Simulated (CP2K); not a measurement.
**C3H9AlO (SMILES CC(C)[O][AlH2]) at PM3**

What is the energy difference between two shapes of C3H9AlO at PM3? 

The results are computed with CP2K 2026.2.

1 further run of the same task is left out (it didn't finish).

### 1 The system as given

The species is C3H9AlO (14 atoms), meant as a singlet with charge 0. As SMILES, `CC(C)[O][AlH2]`. Geometry: a rough force-field guess. This is one conformer, not always the lowest.

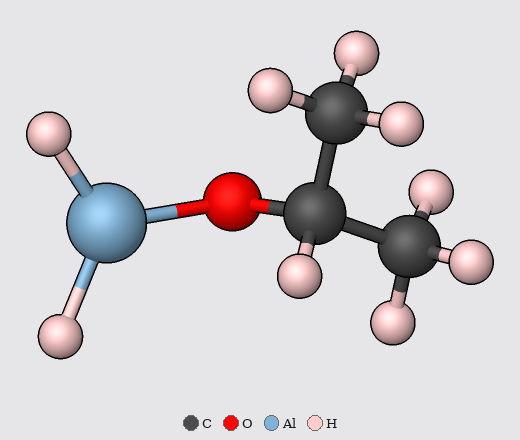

The structure, seen from a chosen angle (carbon dark grey, oxygen red, aluminium light blue, hydrogen pink).

### 2 A single-point energy at PM3

calc.inp

```
&GLOBAL
  PROJECT calc
  RUN_TYPE ENERGY
  PRINT_LEVEL MEDIUM
&END GLOBAL

&FORCE_EVAL
  METHOD Quickstep
  &DFT
    CHARGE 0
    MULTIPLICITY 1
    ! Quickstep
    &QS
      METHOD PM3
      EPS_DEFAULT 1.0E-10
      &SE
        &COULOMB
          CUTOFF [angstrom] 50
          RC_RANGE [angstrom] 0
        &END COULOMB
        &EXCHANGE
          CUTOFF [angstrom] 50
          RC_RANGE [angstrom] 0
        &END EXCHANGE
      &END SE
    &END QS
    &POISSON
      PERIODIC NONE
      POISSON_SOLVER ANALYTIC
    &END POISSON
    &SCF
      SCF_GUESS ATOMIC
      EPS_SCF 1.0E-06
      MAX_SCF 150
      &DIAGONALIZATION
        ALGORITHM STANDARD
      &END DIAGONALIZATION
      &MIXING
        METHOD DIRECT_P_MIXING
        ALPHA 0.4
      &END MIXING
    &END SCF
    ! extra output
    &PRINT
      &MOMENTS
        PERIODIC F
        REFERENCE COM
        MAX_MOMENT 1
      &END MOMENTS
      &MO ON
        ENERGIES T
        OCCUPATION_NUMBERS T
        NDIGITS 6
        &EACH
          QS_SCF 0
        &END EACH
        ADD_LAST NUMERIC
      &END MO
      &HIRSHFELD OFF
      &END HIRSHFELD
    &END PRINT
  &END DFT
  ! structure
  &SUBSYS
    ! box in angstrom
    &CELL
      ABC [angstrom] 19.8 20.6 21.2
      PERIODIC NONE
    &END CELL
    &COORD
      C      8.895950    10.320200    12.181000
      C     10.003250    10.097300    11.208200
      C     10.354150     8.616600    11.230400
      O      9.674050    10.476600     9.904000
      Al    11.020950    11.034300     8.829300
      H      8.581250    11.459200    12.145200
      H      7.981250     9.774700    11.879400
      H      9.174350    10.114400    13.201700
      H     10.873150    10.723900    11.616800
      H     11.261550     8.428700    10.607400
      H      9.527150     7.989000    10.918700
      H     10.683250     8.320100    12.293500
      H     11.380550    12.611000     8.818000
      H     11.818750     9.996100     7.998300
    &END COORD
  &END SUBSYS
&END FORCE_EVAL
```

On the command line:

```console
$ OMP_NUM_THREADS=1 cp2k.psmp calc.inp > calc.out
```

Output:

```text
CP2K| version string:                                       CP2K version 2026.2
[...]
 GLOBAL| Method name                                                        CP2K
[...]
 GLOBAL| Run type                                                         ENERGY
[...]
                             - Atoms:                                         14
[...]
                             - Spherical basis functions:                     29
[...]
 Number of electrons:                                                         30
[...]
     1 P_Mix/Diag. 0.40E+00    0.0     0.84665924       -22.8659655470 -2.29E+01
[...]
    18 DIIS/Diag.  0.16E-06    0.0     0.00000047       -30.7311634612 -2.82E-12
  *** SCF run converged in    18 steps ***
  Core-core repulsion energy [eV]:                           2220.95330983087661
  Core Hamiltonian energy [eV]:                             -1275.66993737343751
  Two-electron integral energy [eV]:                        -3563.04171551840773
  Electronic energy [eV]:                                   -3057.19079513264114
  Total energy [eV]:                                         -836.23748530176465
  Atomic reference energy [eV]:                               836.15202533231570
  Heat of formation [kcal/mol]:                                -1.97075386933104
[...]
 SE_DIPOLE| Moment [Debye]         -1.09779576      -0.07037823      -0.15285660
 SE_DIPOLE| Derivative [a.u.]       0.00000000       0.00000000       0.00000000
 ENERGY| Total FORCE_EVAL ( QS ) energy [hartree]            -30.731163461217427
[...]
```

Wall time 1.4 s (1 thread of Intel Xeon Platinum 8175M at 2.50GHz (Skylake/Cascade Lake), shared host); peak memory 0.19 GiB.

### 3 The distorted shape

gas.inp

```
&FORCE_EVAL
   METHOD QUICKSTEP
   &DFT
      &QS
         METHOD PM3
         EPS_DEFAULT 1.0E-10
         &SE
            &COULOMB
               CUTOFF [angstrom] 50
               RC_RANGE [angstrom] 0
            &END COULOMB
            &EXCHANGE
               CUTOFF [angstrom] 50
               RC_RANGE [angstrom] 0
            &END EXCHANGE
         &END SE
      &END QS
      # cluster boundary conditions
      &POISSON
         PERIODIC NONE
         POISSON_SOLVER ANALYTIC
      &END POISSON
      # self-consistent field
      &SCF
         SCF_GUESS ATOMIC
         EPS_SCF 1.0E-06
         MAX_SCF 150
         &DIAGONALIZATION
            ALGORITHM STANDARD
         &END DIAGONALIZATION
         &MIXING
            METHOD DIRECT_P_MIXING
            ALPHA 0.4
         &END MIXING
      &END SCF
      &PRINT
         &MOMENTS
            PERIODIC F
            REFERENCE COM
            MAX_MOMENT 1
         &END MOMENTS
         &MO ON
            ENERGIES T
            OCCUPATION_NUMBERS T
            NDIGITS 6
            &EACH
               QS_SCF 0
            &END EACH
            ADD_LAST NUMERIC
         &END MO
         &HIRSHFELD OFF
         &END HIRSHFELD
      &END PRINT
   &END DFT
   # atoms, cell and kinds
   &SUBSYS
      # box in angstrom
      &CELL
         ABC 19.7 20.6 21.3
         PERIODIC NONE
      &END CELL
      &COORD
         C      8.783585    10.365070    12.278568
         C      9.919406    10.158659    11.197150
         C     10.265991     8.599308    11.277596
         O      9.546394    10.439816     9.863484
         Al    10.898641    11.097278     8.904686
         H      8.424721    11.537544    12.192174
         H      7.977567     9.697956    11.886342
         H      9.083882    10.100453    13.324800
         H     10.884388    10.739982    11.670526
         H     11.119553     8.401664    10.672346
         H      9.480329     8.013790    10.998280
         H     10.585336     8.367557    12.385726
         H     11.209840    12.586210     8.916966
         H     11.722433     9.997795     7.975201
      &END COORD
   &END SUBSYS
&END FORCE_EVAL

&GLOBAL
   PROJECT_NAME gas
   RUN_TYPE ENERGY
   PRINT_LEVEL MEDIUM
&END GLOBAL
```

On the command line:

```console
$ OMP_NUM_THREADS=1 cp2k.psmp gas.inp > gas.out
```

Output:

```text
CP2K| version string:                                       CP2K version 2026.2
[...]
 GLOBAL| Method name                                                        CP2K
[...]
 GLOBAL| Run type                                                         ENERGY
[...]
                             - Atoms:                                         14
[...]
                             - Spherical basis functions:                     29
[...]
 Number of electrons:                                                         30
[...]
     1 P_Mix/Diag. 0.40E+00    0.0     0.82338332       -22.9616378157 -2.30E+01
[...]
    18 DIIS/Diag.  0.13E-06    0.0     0.00000052       -30.7096203876 -3.67E-12
  *** SCF run converged in    18 steps ***
  Core-core repulsion energy [eV]:                           2191.44272899288580
  Core Hamiltonian energy [eV]:                             -1272.51140158359976
  Two-electron integral energy [eV]:                        -3509.16519172940707
  Electronic energy [eV]:                                   -3027.09399744830307
  Total energy [eV]:                                         -835.65126845541749
  Atomic reference energy [eV]:                               836.15202533231570
  Heat of formation [kcal/mol]:                                11.54772882678782
[...]
 SE_DIPOLE| Moment [Debye]         -1.20392399      -0.33379874      -0.39870229
 SE_DIPOLE| Derivative [a.u.]       0.00000000       0.00000000       0.00000000
 ENERGY| Total FORCE_EVAL ( QS ) energy [hartree]            -30.709620387574525
[...]
```

Run time: 1.4 s. Hardware: 1 thread of Intel Xeon Platinum 8175M at 2.50GHz (Skylake/Cascade Lake), shared host; peak memory 0.19 GiB.

### 4 Summary of results

At PM3:

```
                              quantity          value
             first shape: total energy   -30.73116 Eh
            first shape: dipole moment         1.11 D
              first shape: HOMO energy       -9.97 eV
        first shape: heat of formation  -2.0 kcal/mol
         distorted shape: total energy   -30.70962 Eh
        distorted shape: dipole moment         1.31 D
          distorted shape: HOMO energy       -9.98 eV
    distorted shape: heat of formation  11.5 kcal/mol
energy change with the atoms displaced       0.586 eV
```

With the atoms displaced the energy rises by 0.59 eV (56.6 kJ/mol). The first shape isn't relaxed at this level, so the change isn't measured from a minimum.
